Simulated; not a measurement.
# LaNbO: a trial structure relaxed, part 2 of 2

The task: take a trial cell of LaNbO to zero force and stress.

DFT PBE, scalar-relativistic, plane waves, PAW.

### Step 4. Final relaxation

The end of the coarse run is made exact in the group found at a tolerance of 0.06 Å and reduced to its primitive cell.

Contents of input.yaml:

```yaml
crystal:
  lattice:
    - [3.3130337047, 0.0, 0.0]
    - [0.0, 3.3130337047, 0.0]
    - [0.0, 0.0, 6.6916325399]
  atoms:
    - { symbol: La, position: [0.0, 0.0, 0.0] }
    - { symbol: Nb, position: [0.0, 0.0, 0.5] }
    - { symbol: O, position: [0.5, 0.5, 0.0] }
basis:
  ecutwfc: 420
kpoints:
  mp_grid: { grid: [14, 14, 8] }
hamiltonian:
  xc: pbe
scf:
  occupations: { method: gaussian, width: 0.1 }
output:
  forces: true
  stress: true
  eigenvalues: true
relax:
  adjacent_minimum: "off"
  f_tol: 0.01
  max_steps: 80
  cell: { stress_tol: 0.05 }
```

Launch:

```
$ dft run input.yaml --threads 1 --pin off --max-ram 2560MiB --backend cpu --events-out ev --progress --plain --runs-dir out
```

Standard output:

```text
Warning: RAYON_NUM_THREADS=1 ignored (pool sized by the plan → 1); use --threads N
Engine: dft, x86_64-unknown-linux-gnu
Pseudopotentials: kind: paw
Pseudopotential: La, paw, valence charge 11, recommended cutoff 420 eV (normal), La.paw
Pseudopotential: Nb, paw, valence charge 13, recommended cutoff 420 eV (normal), Nb.paw
Pseudopotential: O, paw, valence charge 6, recommended cutoff 420 eV (normal), O.paw
Functional definition: PBE
  parameter kappa = 0.804
  parameter beta = 0.06672455060314922
  exchange = pbe_x(kappa = kappa, mu = beta*pi^2/3)
  correlation = pbe_c(beta = beta)
Crystal: 3 atoms, lattice volume = 73.449 Å³
Basis set: ecut = 420 eV, 1447 PW (Γ), exchange–correlation on 48×48×90 points (8 copies of the dense FFT grid, shifted against one another)
Bands: 19, of which v1, the nominal top of the filled ones, is band 15 counted from 1 (14 counted from 0)
Symmetry: 16 space group operations
Space group: P4/mmm (ITA 123), of the structure as read, at distance tolerance 4.2e-5 Å
k-points: 180 of 1568
Non-local potential: La, projectors of the file, l = 0: 3, l = 1: 2, l = 2: 2, l = 3: 3
Non-local potential: Nb, projectors of the file, l = 0: 3, l = 1: 2, l = 2: 2, l = 3: 1
Non-local potential: O, projectors of the file, l = 0: 2, l = 1: 2, l = 2: 1
PAW form: soft (Blöchl's): semilocal exchange-correlation on the pseudo side does not see the compensation charge
PAW one-centre angular grid: La, 590 points (default); XC on 64 Gauss nodes
PAW one-centre angular grid: Nb, 590 points (default); XC on 64 Gauss nodes
PAW one-centre angular grid: O, 110 points (default); XC on 64 Gauss nodes
Initial density: superposition of atomic densities (neutral atoms: chi_scale 0, normalization atom), corrected by the library's trained network
Initial wavefunctions: pseudopotential atomic-orbital guess
Functional: x = pbe(κ = 0.804, μ = 0.2195149727645171), c = pbe(β = 0.06672455060314922)
SCF iter   1: F=—  HF=-11368.774610 eV  |F-HF|=—  |Δ(HF+E_count)|=         —  Δρ=9.38e-3  dr2=1.66e-1  ethr=1.77e-3  ⟨swp⟩=4.5  Hψ=14241  notcnv=0
preconditioner: auto → Kerker (q_TF=auto, 2.350 Å⁻¹)  [metal: Δε(μ)=0.008 eV  Ē_g=7.856 eV  σ=0.100 eV  W_gap=0.05  n_scr=16 (ndim 8)  ℏωp=18.4 eV  f_vac=0.000  D(μ)=4.06/eV (n_scr^D=38)]
SCF iter   2: F=—  HF=-11368.756723 eV  |F-HF|=—  |Δ(HF+E_count)|=   1.79e-2  Δρ=4.12e-3  dr2=1.72e-2  ethr=5.52e-4  ⟨swp⟩=2.1  Hψ=5512  notcnv=0
SCF iter   3: F=—  HF=-11368.756781 eV  |F-HF|=—  |Δ(HF+E_count)|=   5.81e-5  Δρ=2.07e-3  dr2=3.42e-3  ethr=5.74e-5  ⟨swp⟩=1.8  Hψ=3889  notcnv=0
SCF iter   4: F=—  HF=-11368.757116 eV  |F-HF|=—  |Δ(HF+E_count)|=   3.35e-4  Δρ=1.12e-3  dr2=1.33e-3  ethr=1.14e-5  ⟨swp⟩=2.3  Hψ=5171  notcnv=0
SCF iter   5: F=—  HF=-11368.757038 eV  |F-HF|=—  |Δ(HF+E_count)|=   7.80e-5  Δρ=3.18e-4  dr2=8.30e-5  ethr=4.44e-6  ⟨swp⟩=2.0  Hψ=4207  notcnv=0
SCF iter   6: F=—  HF=-11368.757039 eV  |F-HF|=—  |Δ(HF+E_count)|=   1.36e-7  Δρ=8.72e-5  dr2=9.92e-6  ethr=2.77e-7  ⟨swp⟩=2.0  Hψ=5159  notcnv=0
SCF iter   7: F=—  HF=-11368.757039 eV  |F-HF|=—  |Δ(HF+E_count)|=   6.24e-7  Δρ=1.77e-5  dr2=2.76e-7  ethr=3.31e-8  ⟨swp⟩=2.0  Hψ=5009  notcnv=0
SCF iter   8: F=-11368.757039 eV  HF=-11368.757039 eV  |F-HF|=1.38e-9  |Δ(HF+E_count)|=   1.28e-7  Δρ=3.45e-6  dr2=1.25e-8  ethr=3.33e-10  ⟨swp⟩=6.4  Hψ=15338  notcnv=0
SCF 1 converged in 8 iterations: F = -11368.757039 eV  dr2 = 1.25e-8
relax step   1: F+E_penalty+E_count = -11368.75703933 eV  Δ(F+E_penalty+E_count) = +0.000e0 eV  max|allowed force component| = 9.411e-29 eV/Å  Δτ_max = 0.0000 Å  P = +0.203 GPa  Ω = 73.449 Å³  (8 SCF iters, dr2 threshold 1.00e-7 eV, accepted)
Crystal: 3 atoms, lattice volume = 73.843 Å³
Basis set: ecut = 420 eV, 1455 PW (Γ), exchange–correlation on 48×48×90 points (8 copies of the dense FFT grid, shifted against one another)
Initial density: handed on by an earlier stage of this run
Initial wavefunctions: those handed on with the density
iter 1 solved again at ethr=2.88e-6 eV; its pass at ethr=3.10e-3 eV (dr2=8.63e-4 eV) is discarded
SCF iter   1: F=—  HF=-11368.757314 eV  |F-HF|=—  |Δ(HF+E_count)|=         —  Δρ=5.45e-4  dr2=9.66e-4  ethr=2.88e-6  ⟨swp⟩=2.2  Hψ=24946  notcnv=0
preconditioner: auto → Kerker (q_TF=auto, 2.348 Å⁻¹)  [metal: Δε(μ)=0.006 eV  Ē_g=7.936 eV  σ=0.100 eV  W_gap=0.03  n_scr=16 (ndim 8)  ℏωp=18.4 eV  f_vac=0.000  D(μ)=4.04/eV (n_scr^D=38)]
SCF iter   2: F=—  HF=-11368.757207 eV  |F-HF|=—  |Δ(HF+E_count)|=   1.07e-4  Δρ=2.46e-4  dr2=1.17e-4  ethr=2.88e-6  ⟨swp⟩=1.9  Hψ=3709  notcnv=0
SCF iter   3: F=—  HF=-11368.757169 eV  |F-HF|=—  |Δ(HF+E_count)|=   3.82e-5  Δρ=1.36e-4  dr2=3.09e-5  ethr=3.90e-7  ⟨swp⟩=2.2  Hψ=5051  notcnv=0
SCF iter   4: F=—  HF=-11368.757165 eV  |F-HF|=—  |Δ(HF+E_count)|=   4.06e-6  Δρ=8.30e-5  dr2=6.41e-6  ethr=1.03e-7  ⟨swp⟩=2.1  Hψ=4632  notcnv=0
SCF iter   5: F=—  HF=-11368.757164 eV  |F-HF|=—  |Δ(HF+E_count)|=   9.58e-7  Δρ=2.46e-5  dr2=5.02e-7  ethr=2.14e-8  ⟨swp⟩=2.0  Hψ=4431  notcnv=0
SCF iter   6: F=-11368.757164 eV  HF=-11368.757164 eV  |F-HF|=3.81e-9  |Δ(HF+E_count)|=   4.51e-8  Δρ=7.59e-6  dr2=4.57e-8  ethr=1.00e-9  ⟨swp⟩=6.0  Hψ=15762  notcnv=0
SCF 2 converged in 6 iterations: F = -11368.757164 eV  dr2 = 4.57e-8
relax step   2: F+E_penalty+E_count = -11368.75716397 eV  Δ(F+E_penalty+E_count) = -1.246e-4 eV  max|allowed force component| = 3.188e-30 eV/Å  Δτ_max = 0.0000 Å  P = -0.039 GPa  Ω = 73.843 Å³  energy of the carried Pulay correction = -3.859e-4 eV  (6 SCF iters, dr2 threshold 3.00e-7 eV, accepted)
Crystal: 3 atoms, lattice volume = 73.939 Å³
iter 1 solved again at ethr=6.61e-7 eV; its pass at ethr=3.10e-3 eV (dr2=1.98e-4 eV) is discarded
SCF iter   1: F=—  HF=-11368.757233 eV  |F-HF|=—  |Δ(HF+E_count)|=         —  Δρ=3.78e-4  dr2=2.47e-4  ethr=6.61e-7  ⟨swp⟩=2.3  Hψ=24817  notcnv=0
preconditioner: auto → Kerker (q_TF=auto, 2.347 Å⁻¹)  [metal: Δε(μ)=0.001 eV  Ē_g=7.943 eV  σ=0.100 eV  W_gap=0.00  n_scr=16 (ndim 8)  ℏωp=18.4 eV  f_vac=0.000  D(μ)=4.04/eV (n_scr^D=38)]
SCF iter   2: F=—  HF=-11368.757198 eV  |F-HF|=—  |Δ(HF+E_count)|=   3.46e-5  Δρ=1.73e-4  dr2=4.54e-5  ethr=6.61e-7  ⟨swp⟩=2.0  Hψ=4154  notcnv=0
SCF iter   3: F=—  HF=-11368.757174 eV  |F-HF|=—  |Δ(HF+E_count)|=   2.43e-5  Δρ=1.06e-4  dr2=1.45e-5  ethr=1.51e-7  ⟨swp⟩=2.0  Hψ=4642  notcnv=0
SCF iter   4: F=—  HF=-11368.757173 eV  |F-HF|=—  |Δ(HF+E_count)|=   1.10e-6  Δρ=3.81e-5  dr2=1.65e-6  ethr=4.82e-8  ⟨swp⟩=2.1  Hψ=4695  notcnv=0
SCF iter   5: F=—  HF=-11368.757173 eV  |F-HF|=—  |Δ(HF+E_count)|=   1.50e-7  Δρ=1.29e-5  dr2=1.28e-7  ethr=5.50e-9  ⟨swp⟩=2.4  Hψ=5497  notcnv=0
SCF iter   6: F=-11368.757173 eV  HF=-11368.757173 eV  |F-HF|=5.37e-9  |Δ(HF+E_count)|=   1.71e-8  Δρ=4.19e-6  dr2=2.22e-8  ethr=1.36e-10  ⟨swp⟩=5.2  Hψ=14132  notcnv=0
SCF 3 converged in 6 iterations: F = -11368.757173 eV  dr2 = 2.22e-8
relax step   3: F+E_penalty+E_count = -11368.75717296 eV  Δ(F+E_penalty+E_count) = -8.990e-6 eV  max|allowed force component| = 5.907e-29 eV/Å  Δτ_max = 0.0000 Å  P = +0.006 GPa  Ω = 73.939 Å³  energy of the carried Pulay correction = -4.788e-4 eV  (6 SCF iters, dr2 threshold 4.08e-8 eV, accepted)
Basis set: ecut = 420 eV, 1455 PW (Γ), exchange–correlation on 48×48×96 points (8 copies of the dense FFT grid, shifted against one another)
Initial wavefunctions: pseudopotential atomic-orbital guess (no wavefunctions were taken with the density)
iter 1 solved again at ethr=1.30e-7 eV; its pass at ethr=3.10e-3 eV (dr2=3.91e-5 eV) is discarded
SCF iter   1: F=—  HF=-11368.757718 eV  |F-HF|=—  |Δ(HF+E_count)|=         —  Δρ=4.50e-5  dr2=1.62e-7  ethr=1.30e-7  ⟨swp⟩=3.2  Hψ=24611  notcnv=0
preconditioner: auto → Kerker (q_TF=auto, 2.347 Å⁻¹)  [metal: Δε(μ)=0.001 eV  Ē_g=7.940 eV  σ=0.100 eV  W_gap=0.01  n_scr=16 (ndim 8)  ℏωp=18.4 eV  f_vac=0.000  D(μ)=4.04/eV (n_scr^D=38)]
SCF iter   2: F=—  HF=-11368.757685 eV  |F-HF|=—  |Δ(HF+E_count)|=   3.26e-5  Δρ=2.26e-5  dr2=5.66e-8  ethr=5.40e-10  ⟨swp⟩=2.0  Hψ=5914  notcnv=0
SCF iter   3: F=—  HF=-11368.757687 eV  |F-HF|=—  |Δ(HF+E_count)|=   1.67e-6  Δρ=9.36e-6  dr2=9.11e-9  ethr=1.89e-10  ⟨swp⟩=2.0  Hψ=4104  notcnv=0
SCF iter   4: F=—  HF=-11368.757687 eV  |F-HF|=—  |Δ(HF+E_count)|=   3.03e-7  Δρ=7.84e-7  dr2=8.37e-10  ethr=3.04e-11  ⟨swp⟩=2.0  Hψ=4967  notcnv=0
SCF iter   5: F=—  HF=-11368.757687 eV  |F-HF|=—  |Δ(HF+E_count)|=  4.86e-10  Δρ=3.16e-7  dr2=9.64e-11  ethr=2.79e-12  ⟨swp⟩=2.0  Hψ=4258  notcnv=0
SCF iter   6: F=-11368.757687 eV  HF=-11368.757687 eV  |F-HF|=1.82e-11  |Δ(HF+E_count)|=  7.28e-12  Δρ=9.81e-8  dr2=2.45e-11  ethr=1.00e-12  ⟨swp⟩=6.7  Hψ=18875  notcnv=0
SCF 4 converged in 6 iterations: F = -11368.757687 eV  dr2 = 2.45e-11
relax step   4: F+E_penalty+E_count = -11368.75768746 eV  Δ(F+E_penalty+E_count) = -5.145e-4 eV  max|allowed force component| = 8.349e-30 eV/Å  Δτ_max = 0.0000 Å  P = +0.018 GPa  Ω = 73.939 Å³  stress off target by 2.49e-2 GPa  SCF on the basis re-selected at this cell (its energy is not comparable with the rows above)  (6 SCF iters)
basis re-selected at this cell: Δ(F+E_penalty+E_count) = -5.145e-4 eV, ΔP = +0.012 GPa vs the last step (what re-selecting the basis moved, of the pressure what is left beyond the Pulay correction that the steps carried, after the strain that the cell walked since its last selection, with what the two solves' SCF thresholds leave and, on support functions, any second-order correction that the steps lacked; it is no measure of the basis error at this ecutwfc). The dense FFT grid was sized anew with the basis: this SCF ran on 24×24×48 points, the steps before it on 24×24×45, so part of this shift can come from that change (see relax.cell in the input reference). This SCF's stress stands 2.49e-2 GPa from its target on what of the cell is left free (relax.cell.stress_tol is 5.00e-2 GPa) and its largest allowed force component is 8.35e-30 eV/Å (relax.f_tol is 1.00e-2 eV/Å): within both
SCF converged after 6 iterations
Free energy (F): -11368.757687 eV
Harris-Foulkes:  -11368.757687 eV  (|F-HF|=1.82e-11)
Internal energy: -11368.737501 eV  (E = F + TS)
E sigma→0 (E₀):  -11368.747594 eV
Entropy (-TS):   -0.020187 eV (-6.729 meV/atom)
Fermi energy:    9.851740 eV
--- Per-component energies (eV) ---
  E_band       = -224.437728
  E_kinetic    = 758.396380
  E_local      = -1877.342364  (includes V_loc(G=0)·N_el)
  E_nonlocal   = 267.543101
  E_hartree    = 642.537140
  E_xc         = -385.075444
  E_vxc        = -449.797311  (∫ρ·V_xc dr)
  E_paw        = -8649.336968  (= ΣΔE_a)
  E_vpaw       = -208.314249  (= ΣTr[D̂ρ^β])
  E_aug_tail   = 0.002452  (compensation charges beyond the density's cutoff)
  E_ewald      = -2125.461798
  E_smearing   = -0.020187  (= −TS)
  E_closure    = -0.000000  (closes the sum)
  Σ components = -11368.757687   (vs F -11368.757687, Δ=0.00e0)
--- Forces (eV/Å), atoms counted from 1 ---
  atom   1  La    -0.00000000     0.00000000     0.00000000
  atom   2  Nb    -0.00000000     0.00000000     0.00000000
  atom   3  O      0.00000000     0.00000000     0.00000000
  max |Σ_I F_I| component: 1.28e-29 eV/Å
--- Stress (GPa, compression-positive) ---
        0.015007       0.000000       0.000000
        0.000000       0.015007       0.000000
        0.000000       0.000000       0.024890
  P = ⅓ Tr σ = 0.0183 GPa (0.183 kbar)
--- Band table (eV; the first three rows and the last of 180) ---
  k-point 0: bands = ["-45.2866", "-22.4006", "-21.3290", "-21.1821", "-21.1821", "-8.1874", "-6.1545", "-5.4142", "-5.4142", "6.2922", "6.4900", "6.8639", "6.8639", "8.7153", "8.7182", "9.6280", "11.2348", "11.2348", "11.7197"]
  k-point 1: bands = ["-45.2866", "-22.4018", "-21.3273", "-21.1821", "-21.1821", "-8.1874", "-6.1595", "-5.4143", "-5.4143", "6.2316", "6.6314", "6.8639", "6.8639", "8.7239", "8.7517", "9.6143", "11.2494", "11.2494", "11.4733"]
  k-point 2: bands = ["-45.2866", "-22.4048", "-21.3234", "-21.1821", "-21.1821", "-8.1874", "-6.1715", "-5.4144", "-5.4144", "6.1637", "6.8639", "6.8639", "6.9177", "8.7456", "8.8514", "9.5803", "10.8781", "11.2856", "11.2856"]
  k-point 179: bands = ["-45.2538", "-21.7769", "-21.3748", "-21.3748", "-21.2664", "-8.7762", "-7.2344", "-7.2344", "-5.5938", "6.3042", "7.9683", "7.9683", "8.6639", "9.6258", "9.6258", "10.6425", "10.6425", "10.6854", "12.8010"]
--- Relaxed structure (3 steps of the walk, 3 accepted, 1 SCFs on fresh bases) ---
  F+E_penalty+E_count = -11368.75768746 eV   max|allowed force component| = 8.349e-30 eV/Å   (the final SCF, on the basis selected at the relaxed cell)
  cell:  # Å, volume = 73.9394 Å³
    - [3.3129950297941346, 0.0, 0.0]
    - [0.0, 3.3129950297941346, 0.0]
    - [0.0, 0.0, 6.7365038659207555]
  atoms:
    - { symbol: La, position: [5.813191521882302e-35, -7.266489402352878e-36, 0.0] }
    - { symbol: Nb, position: [-1.7167081213058676e-34, 1.8166223505882196e-35, 0.49999999999999994] }
    - { symbol: O, position: [0.49999999999999994, 0.49999999999999994, 0.0] }
```

Wall time 1.9 min (1 thread of AMD EPYC (Zen 3), shared host); peak memory 0.56 GiB.

The steps of the relaxation:

| step | E - E(step 1) (eV/cell) | largest force component (eV/Å) | pressure (GPa) | volume (Å³) |
| --- | --- | --- | --- | --- |
| 1 | 0.0000 | 0.0000 | 0.20 | 73.45 |
| 2 | -0.0001 | 0.0000 | -0.04 | 73.84 |
| 3 | -0.0001 | 0.0000 | 0.01 | 73.94 |
| 4 | -0.0006 | 0.0000 | 0.02 | 73.94 |

Step 1 is the start. Step 4 repeats the geometry before it on a plane-wave basis chosen anew for that cell, so its energy need not be comparable with the rows above.

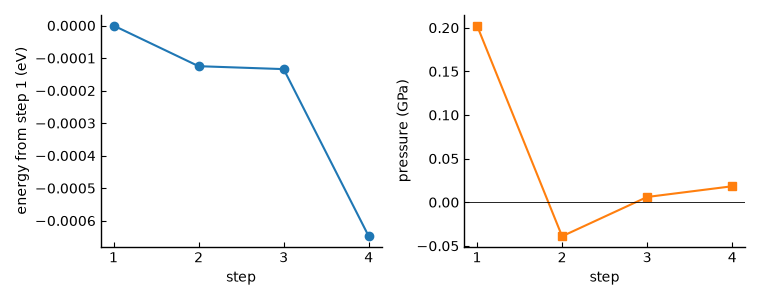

Energy and pressure along the relaxation.

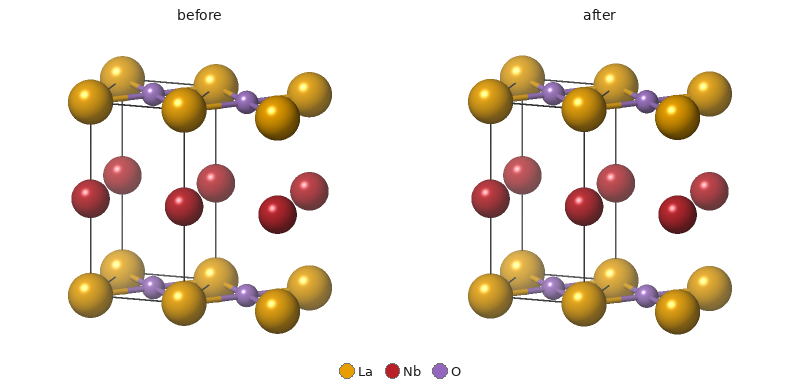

Before and after, at one scale. The change is too small to see at this scale.

|  | before | after | change |
| --- | --- | --- | --- |
| a (Å) | 3.313 | 3.313 | 0.0 % |
| b (Å) | 3.313 | 3.313 | 0.0 % |
| c (Å) | 6.692 | 6.737 | +0.7 % |
| volume (Å³/atom) | 24.48 | 24.65 | +0.7 % |
| shortest distance (Å) | 2.343 | 2.343 | 0.0 % |
| space group (0.01 Å) | P4/mmm | P4/mmm | same |

Forces and stress were held to the start's 16 operations: a distortion of lower symmetry was not tested.

### Step 5. Summary of results

This closing draws on all 2 parts. Changes of volume or cell count from the first structure of part 1.

| quantity | value |
| --- | --- |
| symmetry at the end (tolerance 0.05 Å) | space group P4/mmm (No. 123) |
| conventional cell | a = 3.313 Å, b = 3.313 Å, c = 6.737 Å, α = 90.00°, β = 90.00°, γ = 90.00° |
| volume | 24.65 Å³/atom |
| energy over the elements (uncorrected; H, N, O, F and Cl as molecules) | -0.47 eV/atom |
| gap on the mesh | none (metal) |

**Reading.** The space group P4/mmm (No. 123) is kept, and the volume per atom grows by 11.6 % from the first guess. It lies below the elements, which doesn't yet make it stable: competing phases were not computed in this session. No finished test with a distortion of lower symmetry is shown, so the end may be a saddle point. Spin-orbit coupling is left out for La. Some metallic runs here have no spin polarisation while others do; where cell and settings agree, the difference is what magnetism gains. Other magnetic orders were not searched.
